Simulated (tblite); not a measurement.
## C4H12AlClO: geometry relaxation

- system: C4H12AlClO
- method: GFN2-xTB geometry optimisation, gas phase (tblite 0.8.0)

It belongs to a series of runs on one base structure; here: H on C replaced by CH3.

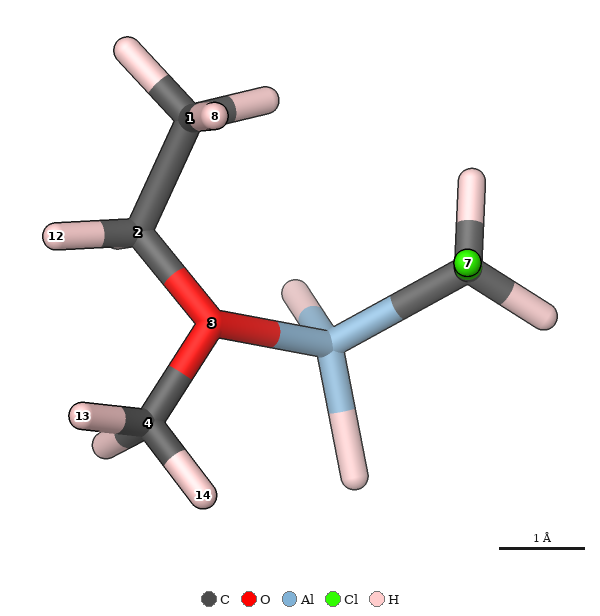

**Figure 1.** The input geometry (stick view, seen at a tilt; atoms are numbered from 1 in the order of the input). Sticks mark near contacts.

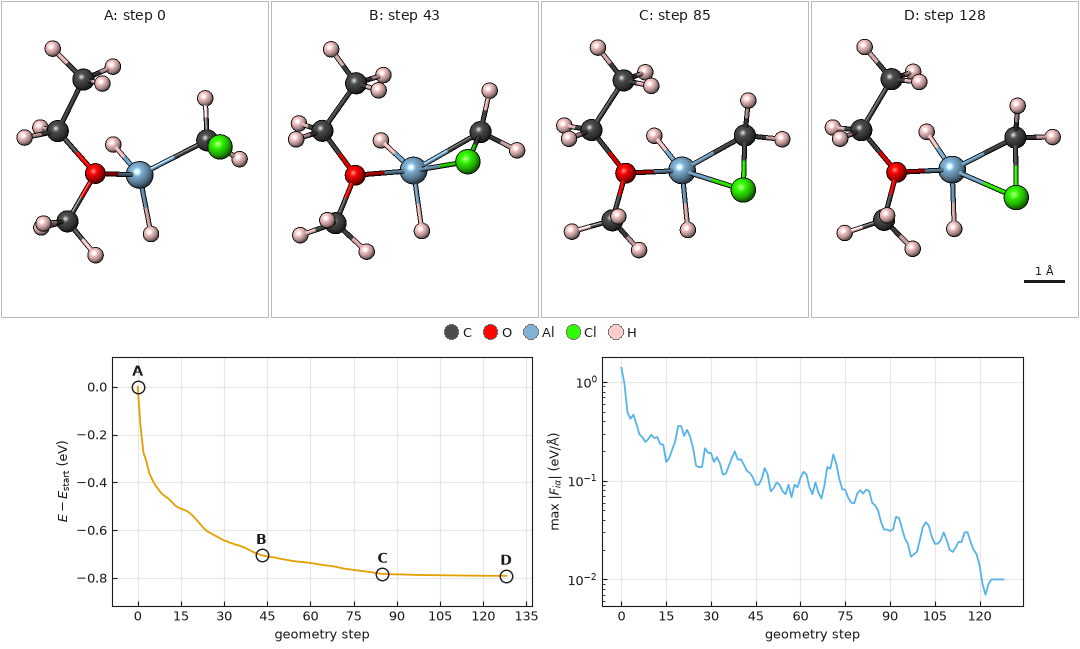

**Figure 2.** Frames of the relaxation (ball-and-stick view, seen at a tilt) above the curves, on which the letters mark them (steps are counted from 0).

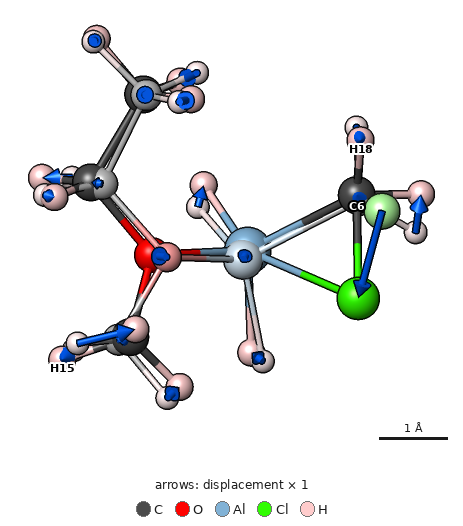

**Figure 3.** Start (faint) and end (solid) with the displacements as blue arrows, at true length (ball-and-stick view, seen at a tilt). The two geometries are laid on each other by the best rigid fit. After 128 geometry steps the energy has fallen by 0.791 eV. Largest force component: 1.4 eV/Å at the start, 0.01 eV/Å at the end. Cl7 moves most after the best rigid fit: 1.42 Å. Largest moves by element: Cl 1.42 Å, H 1.30 Å, O 0.49 Å, C 0.36 Å, Al 0.27 Å. Among the contacts that change: Al5–Cl7 3.076 → 2.615 Å, Al5–C6 1.985 → 2.045 Å, Al5–H17 1.603 → 1.554 Å, O3–Al5 1.876 → 1.917 Å. Among the angles that change: Al5–C6–Cl7 109.7° → 85.3°, Al5–C6–H18 109.8° → 130.6°, C2–O3–Al5 111.2° → 124.6°. (Atoms are counted from 1 in the order of the input.)

The input that produced these results follows, with the program's output.

The input:
```
{"job": {"kind": "relax", "xc": "GFN2-xTB", "basis": "xTB"}, "charge": 0, "multiplicity": 1}
C     -1.442700     1.481900     0.313500
C     -1.447800     0.060000    -0.240200
O     -0.317900    -0.680700     0.279500
C     -0.585300    -2.059900     0.140400
Al     1.250500    -0.277700    -0.666800
C      2.313600     1.061600     0.341700
Cl     1.985300     0.899300     2.079000
H     -1.372900     1.473500     1.426800
H     -2.391400     1.987100     0.024800
H     -0.608300     2.068800    -0.093900
H     -1.476800     0.070800    -1.346700
H     -2.409700    -0.400100     0.106600
H     -1.463600    -2.357200     0.782800
H      0.271500    -2.664600     0.543200
H     -0.785900    -2.358800    -0.905300
H      2.130300    -1.593100    -0.857800
H      0.900400     0.326300    -2.109400
H      2.043100     2.078600     0.010900
H      3.397900     0.893500     0.163600
```

The first line tells a small driver script what to run in tblite; the rest is the geometry in Å.

Launched with:
```bash
OMP_NUM_THREADS=1 python <driver script> task.json out
```

Log:
```
step      E/eV     max force
  0    -662.78099    1.747
  1    -662.95037    1.298
  2    -663.05715    0.636
  3    -663.09307    0.446
  4    -663.14194    0.467
  5    -663.16883    0.379
  6    -663.19069    0.373
  7    -663.20764    0.333
  8    -663.22377    0.333
  9    -663.23500    0.309
 10    -663.24352    0.333
 11    -663.25280    0.300
 12    -663.26509    0.286
 13    -663.27759    0.242
 14    -663.28583    0.243
 15    -663.29125    0.182
 16    -663.29566    0.195
 17    -663.30083    0.207
 18    -663.30885    0.294
 19    -663.31968    0.430
 20    -663.33254    0.441
 21    -663.34579    0.305
 22    -663.36001    0.341
 23    -663.37397    0.286
 24    -663.38455    0.297
 25    -663.39198    0.241
 26    -663.39832    0.157
 27    -663.40444    0.177
 28    -663.41102    0.230
 29    -663.41806    0.211
 30    -663.42466    0.240
 31    -663.42759    0.188
 32    -663.43379    0.216
 33    -663.43709    0.160
 34    -663.44204    0.131
 35    -663.44458    0.125
 36    -663.44918    0.178
 37    -663.45344    0.183
 38    -663.45943    0.217
 39    -663.46554    0.195
 40    -663.47196    0.183
 41    -663.47726    0.179
 42    -663.48158    0.159
 43    -663.48551    0.135
 44    -663.48889    0.127
 45    -663.49123    0.110
 46    -663.49290    0.098
 47    -663.49457    0.127
 48    -663.49662    0.152
 49    -663.49986    0.129
 50    -663.50179    0.092
 51    -663.50384    0.119
 52    -663.50601    0.118
 53    -663.50853    0.108
 54    -663.51060    0.089
 55    -663.51205    0.077
 56    -663.51318    0.098
 57    -663.51432    0.091
 58    -663.51555    0.119
 59    -663.51689    0.110
 60    -663.51842    0.117
 61    -663.52027    0.145
 62    -663.52221    0.154
 63    -663.52449    0.105
 64    -663.52659    0.079
 65    -663.52825    0.100
 66    -663.52945    0.093
 67    -663.53092    0.089
 68    -663.53267    0.094
 69    -663.53529    0.140
 70    -663.53831    0.140
 71    -663.54014    0.184
 72    -663.54278    0.150
 73    -663.54444    0.109
 74    -663.54647    0.088
 75    -663.54794    0.091
 76    -663.54980    0.083
 77    -663.55108    0.076
 78    -663.55237    0.065
 79    -663.55373    0.086
 80    -663.55524    0.084
 81    -663.55702    0.099
 82    -663.55908    0.111
 83    -663.56112    0.108
 84    -663.56293    0.080
 85    -663.56406    0.063
 86    -663.56467    0.052
 87    -663.56521    0.048
 88    -663.56559    0.033
 89    -663.56581    0.034
 90    -663.56599    0.034
 91    -663.56624    0.038
 92    -663.56664    0.055
 93    -663.56717    0.058
 94    -663.56770    0.045
 95    -663.56809    0.034
 96    -663.56833    0.029
 97    -663.56846    0.021
 98    -663.56857    0.022
 99    -663.56867    0.022
100    -663.56879    0.027
101    -663.56895    0.035
102    -663.56919    0.040
103    -663.56949    0.045
104    -663.56976    0.036
105    -663.56995    0.025
106    -663.57006    0.026
107    -663.57017    0.027
108    -663.57033    0.034
109    -663.57051    0.029
110    -663.57065    0.024
111    -663.57075    0.021
112    -663.57085    0.023
113    -663.57100    0.032
114    -663.57120    0.031
115    -663.57145    0.035
116    -663.57166    0.032
117    -663.57183    0.025
118    -663.57196    0.026
119    -663.57205    0.022
120    -663.57210    0.015
121    -663.57213    0.011
122    -663.57215    0.010
123    -663.57217    0.013
124    -663.57220    0.013
125    -663.57223    0.014
126    -663.57226    0.012
127    -663.57229    0.011
128    -663.57232    0.010
```

Trajectory as extended XYZ (Å, eV, eV/Å), 6 of the 129 frames kept, from step=0 to step=128:
```
19
Properties=species:S:1:pos:R:3:forces:R:3 step=0 energy=-662.78099
C    -1.4427    1.4819    0.3135   -0.2080   0.4600   0.2760
C    -1.4478    0.0600   -0.2402   -0.8360   0.3890   0.5570
O    -0.3179   -0.6807    0.2795   -1.1460  -0.1540  -0.8900
C    -0.5853   -2.0599    0.1404   -0.1140  -1.3890   1.0030
Al    1.2505   -0.2777   -0.6668    1.3740  -0.1970  -1.0600
C     2.3136    1.0616    0.3417    0.0040  -0.0240  -0.6370
Cl    1.9853    0.8993    2.0790    0.0550   0.1500   0.3500
H    -1.3729    1.4735    1.4268    0.0110  -0.0400  -0.8730
H    -2.3914    1.9871    0.0248    0.6470  -0.3460   0.2130
H    -0.6083    2.0688   -0.0939   -0.1640  -0.2780   0.1500
H    -1.4768    0.0708   -1.3467    0.3070  -0.0690   0.3380
H    -2.4097   -0.4001    0.1066    0.7320  -0.0790  -0.1110
H    -1.4636   -2.3572    0.7828    0.5140   0.3940  -0.5580
H     0.2715   -2.6646    0.5432   -0.4140   0.6930  -0.5060
H    -0.7859   -2.3588   -0.9053    0.1650   0.1700   0.3740
H     2.1303   -1.5931   -0.8578   -0.4870  -0.0480   0.2540
H     0.9004    0.3263   -2.1094   -0.4100  -0.0880   0.3810
H     2.0431    2.0786    0.0109    0.4750   0.0850   0.4390
H     3.3979    0.8935    0.1636   -0.5030   0.3710   0.3010
19
Properties=species:S:1:pos:R:3:forces:R:3 step=26 energy=-663.39832
C    -1.3051    1.4111    0.2797   -0.0240  -0.0640  -0.0440
C    -1.5792    0.0397   -0.3211    0.0000   0.0570  -0.0150
O    -0.4002   -0.7584   -0.1667   -0.1260  -0.0010   0.0690
C    -0.6206   -2.1207    0.1553   -0.0230   0.0300  -0.0360
Al    1.3182   -0.1507   -0.8045    0.1360  -0.0040   0.0600
C     2.3343    1.2156    0.3037   -0.0080   0.0750   0.0110
Cl    1.7081    0.7060    1.9201   -0.1100  -0.1060  -0.0370
H    -1.1433    1.3029    1.3520    0.0280   0.0880  -0.0720
H    -2.1438    2.0839    0.1066    0.0580  -0.0720  -0.0020
H    -0.4017    1.8284   -0.1725   -0.1030  -0.0400  -0.0050
H    -1.8218    0.1068   -1.3904    0.0360   0.0630   0.0950
H    -2.4239   -0.4328    0.1998    0.1370  -0.0270  -0.0510
H    -1.3602   -2.2317    0.9511    0.0270   0.1100   0.0800
H     0.3394   -2.5047    0.4934    0.0290  -0.0990  -0.0300
H    -0.9561   -2.6797   -0.7221    0.0060  -0.0040  -0.0090
H     2.0350   -1.5286   -0.6520   -0.0400  -0.0450  -0.0540
H     0.7946    0.3722   -2.1879    0.0040  -0.0050   0.0890
H     2.2030    2.3001    0.2628   -0.0300   0.0750   0.0570
H     3.4136    1.0496    0.3852    0.0050  -0.0320  -0.1050
19
Properties=species:S:1:pos:R:3:forces:R:3 step=51 energy=-663.50384
C    -1.3199    1.4271    0.1916    0.0460   0.0200  -0.0160
C    -1.5626    0.0273   -0.3445   -0.0360   0.0630  -0.0080
O    -0.3923   -0.7706   -0.1511   -0.0830   0.0170  -0.0840
C    -0.6452   -2.1129    0.2157   -0.0190   0.0540  -0.0020
Al    1.3661   -0.1352   -0.7522    0.0130   0.0370   0.0490
C     2.3689    1.2821    0.3175   -0.0340   0.0290   0.0080
Cl    1.7789    0.2760    1.7025    0.0670  -0.0080   0.0500
H    -1.0775    1.3843    1.2511   -0.0200   0.0280   0.0040
H    -2.2025    2.0462    0.0443    0.0130  -0.0550   0.0310
H    -0.4832    1.8733   -0.3427    0.0520   0.0000  -0.0190
H    -1.7919    0.0778   -1.4150    0.0110  -0.0720   0.0090
H    -2.4086   -0.4299    0.1806    0.0400  -0.0640  -0.0050
H    -1.2064   -2.1528    1.1527   -0.0030  -0.0100   0.0450
H     0.3240   -2.5922    0.3501    0.0240   0.0400  -0.0090
H    -1.1989   -2.6350   -0.5696   -0.0060   0.0110   0.0010
H     2.0769   -1.5189   -0.6830   -0.0100  -0.0320  -0.0540
H     0.7919    0.4240   -2.0912    0.0320   0.0030   0.0190
H     2.1112    2.3131    0.5729   -0.0460  -0.0010  -0.0150
H     3.4614    1.2254    0.3628   -0.0410  -0.0600  -0.0030
19
Properties=species:S:1:pos:R:3:forces:R:3 step=77 energy=-663.55108
C    -1.3035    1.4705    0.0423    0.0010  -0.0080  -0.0160
C    -1.5583    0.0355   -0.3854   -0.0050   0.0300   0.0250
O    -0.3703   -0.7443   -0.2307   -0.0040   0.0500  -0.0160
C    -0.5846   -2.0346    0.3126    0.0000   0.0410  -0.0240
Al    1.3484   -0.1281   -0.8227   -0.0200  -0.0260  -0.0060
C     2.1800    1.1821    0.5018    0.0160  -0.0540   0.0020
Cl    2.0941   -0.1632    1.7036   -0.0190  -0.0170  -0.0350
H    -0.9701    1.5092    1.0782   -0.0170  -0.0490  -0.0370
H    -2.2193    2.0498   -0.0572    0.0500  -0.0020  -0.0110
H    -0.5260    1.8939   -0.5917   -0.0200   0.0270   0.0090
H    -1.8597    0.0086   -1.4398    0.0070  -0.0300   0.0600
H    -2.3518   -0.4084    0.2247   -0.0200   0.0150  -0.0010
H    -0.8971   -1.9686    1.3572    0.0110   0.0220   0.0480
H     0.3654   -2.5662    0.2475    0.0030   0.0490   0.0260
H    -1.3424   -2.5713   -0.2618    0.0130  -0.0380  -0.0550
H     2.0181   -1.5305   -0.8970    0.0540  -0.0260  -0.0460
H     0.9088    0.5613   -2.1516   -0.0190  -0.0250   0.0560
H     1.8082    2.0663    1.0214   -0.0340   0.0260  -0.0060
H     3.2503    1.3473    0.3411    0.0030   0.0120   0.0260
19
Properties=species:S:1:pos:R:3:forces:R:3 step=102 energy=-663.56919
C    -1.3055    1.5007    0.0003    0.0020   0.0030  -0.0060
C    -1.5585    0.0515   -0.3731   -0.0020   0.0050   0.0070
O    -0.3583   -0.7109   -0.2321   -0.0200  -0.0130   0.0250
C    -0.5400   -1.9883    0.3492   -0.0030  -0.0030  -0.0030
Al    1.3583   -0.1522   -0.8732   -0.0170   0.0250  -0.0210
C     2.1464    1.1045    0.5331    0.0000  -0.0130   0.0060
Cl    2.1246   -0.3256    1.6340    0.0040  -0.0030  -0.0090
H    -0.9621    1.5668    1.0304   -0.0100  -0.0060  -0.0120
H    -2.2232    2.0734   -0.1068    0.0020   0.0010   0.0040
H    -0.5407    1.9148   -0.6539    0.0070  -0.0150   0.0010
H    -1.8958   -0.0181   -1.4128   -0.0050  -0.0120   0.0040
H    -2.3274   -0.3767    0.2794   -0.0030   0.0010  -0.0080
H    -0.8867   -1.9002    1.3838    0.0100   0.0090  -0.0380
H     0.4357   -2.4761    0.3355   -0.0110   0.0130   0.0090
H    -1.2503   -2.5816   -0.2335    0.0140   0.0080   0.0090
H     2.0252   -1.5500   -1.0433    0.0040  -0.0050  -0.0010
H     0.8804    0.5879   -2.1589    0.0120  -0.0120   0.0290
H     1.6662    1.9131    1.0894    0.0160   0.0110   0.0140
H     3.2020    1.3763    0.4452   -0.0010   0.0060  -0.0100
19
Properties=species:S:1:pos:R:3:forces:R:3 step=128 energy=-663.57232
C    -1.3328    1.5122   -0.0431    0.0040  -0.0020  -0.0010
C    -1.5727    0.0490   -0.3663    0.0010   0.0010   0.0040
O    -0.3617   -0.6906   -0.2028   -0.0020   0.0000   0.0100
C    -0.5325   -1.9736    0.3676   -0.0020  -0.0030  -0.0010
Al    1.3509   -0.1367   -0.8637   -0.0030  -0.0040   0.0020
C     2.1555    1.0804    0.5693   -0.0060   0.0000   0.0030
Cl    2.2621   -0.4157    1.5712    0.0040   0.0050  -0.0040
H    -1.0059    1.6164    0.9890   -0.0070   0.0010  -0.0040
H    -2.2500    2.0780   -0.1857    0.0060  -0.0040   0.0010
H    -0.5567    1.9030   -0.6981    0.0000  -0.0050  -0.0030
H    -1.9147   -0.0640   -1.4008    0.0020   0.0060  -0.0010
H    -2.3348   -0.3661    0.3029    0.0030   0.0000   0.0080
H    -0.9137   -1.8947    1.3898   -0.0030   0.0030  -0.0050
H     0.4527   -2.4403    0.3849    0.0030   0.0020  -0.0050
H    -1.2107   -2.5803   -0.2377   -0.0040  -0.0050  -0.0010
H     1.9906   -1.5402   -1.0913    0.0020  -0.0040  -0.0030
H     0.8877    0.6376   -2.1290    0.0000   0.0020  -0.0080
H     1.6861    1.8311    1.2094   -0.0020   0.0080   0.0030
H     3.1907    1.4037    0.4271    0.0050  -0.0020   0.0040
```

Results in brief:

- outcome: converged
- total energy: −663.5723 eV
- hardware: 1 CPU thread, shared host
- wall time: 0.91 s
- peak memory: 0.18 GiB

Hardware: one thread of Arm Neoverse V2. The machine was shared with other jobs.
